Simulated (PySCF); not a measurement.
**C4H9N3Si (SMILES C[SiH](C)n1nccn1): density, localisation and related maps**

```yaml
atoms:
  - { symbol: C, position_ang: [-1.6016, -1.5413, 0.5664] }
  - { symbol: Si, position_ang: [-1.0106, 0.2586, 0.4863] }
  - { symbol: C, position_ang: [-1.7005, 1.1607, -1.0346] }
  - { symbol: N, position_ang: [0.7513, 0.1795, 0.2892] }
  - { symbol: N, position_ang: [1.3294, -0.5829, -0.6218] }
  - { symbol: C, position_ang: [2.6236, -0.3631, -0.4927] }
  - { symbol: C, position_ang: [2.7987, 0.5693, 0.5402] }
  - { symbol: N, position_ang: [1.6057, 0.8865, 1.0054] }
  - { symbol: H, position_ang: [-1.2496, -2.0977, -0.2986] }
  - { symbol: H, position_ang: [-1.2232, -2.0418, 1.4534] }
  - { symbol: H, position_ang: [-2.6849, -1.6050, 0.5878] }
  - { symbol: H, position_ang: [-1.1656, 1.0104, 1.7316] }
  - { symbol: H, position_ang: [-1.3182, 2.1754, -1.0997] }
  - { symbol: H, position_ang: [-2.7839, 1.2181, -1.0032] }
  - { symbol: H, position_ang: [-1.4222, 0.6438, -1.9498] }
  - { symbol: H, position_ang: [3.3486, -0.8534, -1.1091] }
  - { symbol: H, position_ang: [3.6960, 0.9948, 0.9394] }
```

Geometry: GFN2-xTB.

Computed with CAM-B3LYP/def2-SVPD, SCF density, gas phase in PySCF.

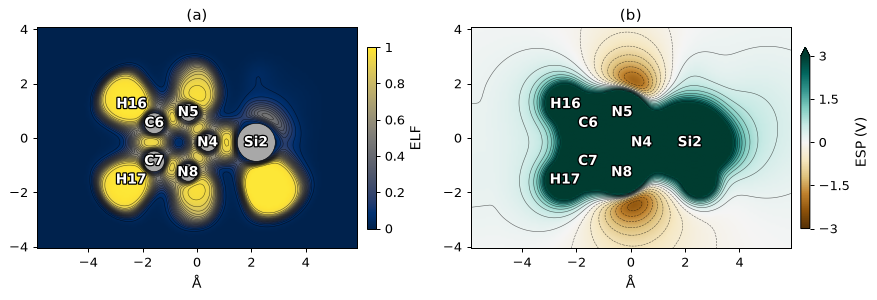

Figure 1. (a) electron localisation function; (b) electrostatic potential on the plane of atoms Si2, N4 and N5. Grey discs cover the atomic cores in the ELF map.

> What do the fields say about this system?

- Atoms in the plane: Si, N, C and H.
- C–N (1.32 Å): the ELF peaks at about 0.95 between the atoms; a covalent bond.
- N–N (1.32 Å): the ELF peaks at about 0.90 between the atoms (localised, covalent bonding).
- C–C (1.40 Å): the ELF peaks at about 0.95 between the atoms: a covalent bond.
- Si–N (1.77 Å): the ELF peaks at about 0.95 between the atoms (a shared but strongly polarised pair).
- C–H (1.07 Å): the ELF climbs to about 1 towards the hydrogen, as it does in any bond to H (a covalent bond by its length).
- The ELF also peaks beside N8 and N5, away from the bonds: lone-pair regions.
- In this plane, outside the dense part of the molecule, the potential is most negative (−2.3 V) near N8.

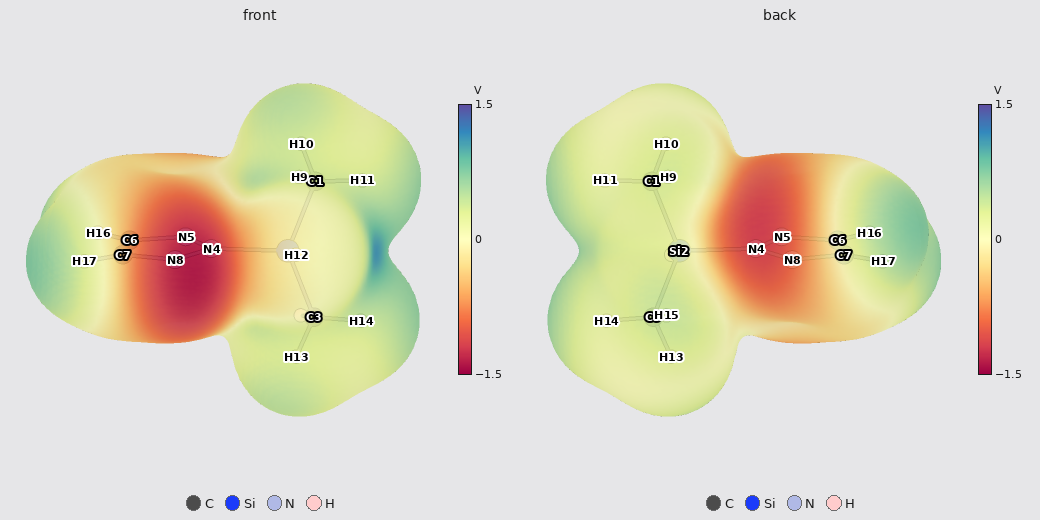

Figure 2. The electrostatic potential painted on the density surface at 0.001 e/bohr³, seen from the front and from behind; the colour scale runs from red (negative) to blue (positive).

> Describe the electrostatic potential map.

The most negative region (about −1.4 V) lies over N8, the most positive (about +1.0 V) over Si2. N8 is a likely acceptor of a hydrogen bond.

> How polar is the molecule by this calculation?

Its dipole moment is 0.86 D.

Cost: the TDDFT CAM-B3LYP/def2-SVPD run behind this (17 atoms in its input) took 66 s of wall time on one thread of Arm Neoverse V1, with a peak memory of 1.1 GiB. The host was shared, so the time is rough.
